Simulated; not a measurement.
Input

```
crystal:
  periodic: [false, false, false]
  atoms:
    - symbol: C
      position_ang: [-2.460294, 0.896212, 0.104312]
    - symbol: C
      position_ang: [-0.522784, 0.868362, -2.301814]
    - symbol: N
      position_ang: [-0.450112, -1.226838, -0.041327]
    - symbol: P
      position_ang: [0.794761, 1.620457, 0.810906]
    - symbol: Si
      position_ang: [-0.715112, 0.455659, -0.459680]
    - symbol: H
      position_ang: [-3.218268, 0.320849, -0.468223]
    - symbol: H
      position_ang: [-2.669307, 1.973336, -0.056668]
    - symbol: H
      position_ang: [-2.593700, 0.673238, 1.181472]
    - symbol: H
      position_ang: [0.496762, 0.624770, -2.664735]
    - symbol: H
      position_ang: [-1.249524, 0.288417, -2.909819]
    - symbol: H
      position_ang: [-0.700480, 1.947208, -2.492351]
    - symbol: H
      position_ang: [0.447417, -1.655952, -0.282325]
    - symbol: H
      position_ang: [-1.208819, -1.886638, -0.236728]
    - symbol: H
      position_ang: [1.917486, 1.014099, 0.133916]
    - symbol: H
      position_ang: [0.806553, 2.755214, -0.081998]
basis:
  gaussian:
    orbitals: def2-SVPD
output: {forces: true, orbitals: {seedname: orbitals}}
hamiltonian:
  xc: pbe0
```

Command:

```sh
dft run input.yaml --threads 2 --pin off --max-ram 4350MiB --events-out events.jsonl --progress --plain --runs-dir runs
```

Geometry: PBE-D3(BJ)/def2-SVP.

The calculation used isolated molecule in a Gaussian basis; Kohn-Sham density functional theory, functional PBE0.

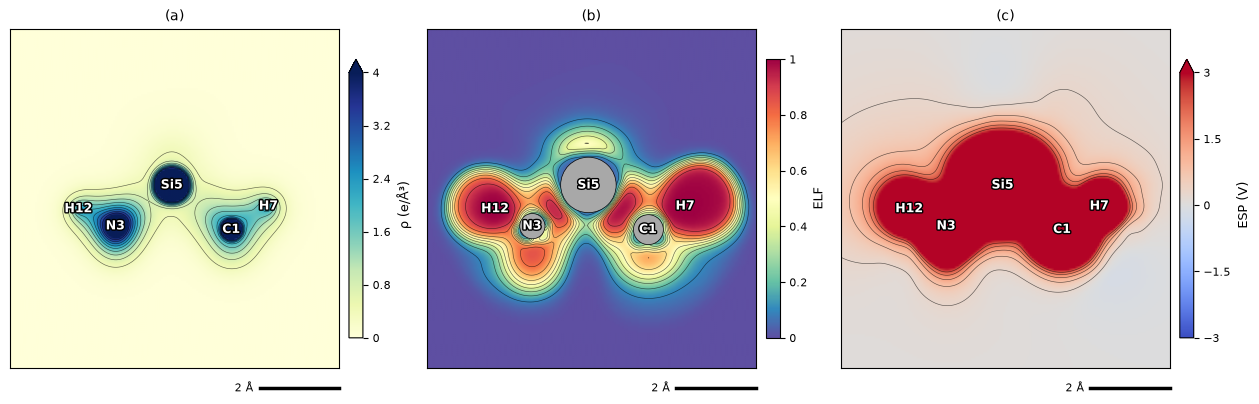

C2H10NPSi (SMILES C[Si](C)(N)P). (a) electron density; (b) electron localisation function; (c) molecular electrostatic potential on the plane of atoms Si5, N3 and H12. Grey discs cover the atomic cores in the ELF map.

**What does the map show?**

- Atoms in the plane: C, N, Si and H.
- Si–N (1.75 Å): ρ at the midpoint is about 1 e/Å³; the ELF peaks at about 0.95 between the atoms; a polar covalent bond.
- C–Si (1.89 Å): ρ is about 0.95 e/Å³ halfway; the ELF peaks at about 1 between the atoms; a shared electron pair.
- N–H (1.02 Å): ρ at the midpoint is about 2.7 e/Å³; the ELF climbs to about 1 towards the hydrogen, as it does in any bond to H: an ordinary covalent bond to hydrogen.
- C–H (1.11 Å): ρ at the midpoint is about 1.8 e/Å³; the ELF climbs to about 1 towards the hydrogen (a covalent bond by its length).
- The potential has no marked negative region in this plane.

Run time: the run behind this (15 atoms in its input) took 7.8 s of wall time on 2 threads of Intel Xeon at 2.7 GHz. The host was shared with other jobs. The program was a development build.
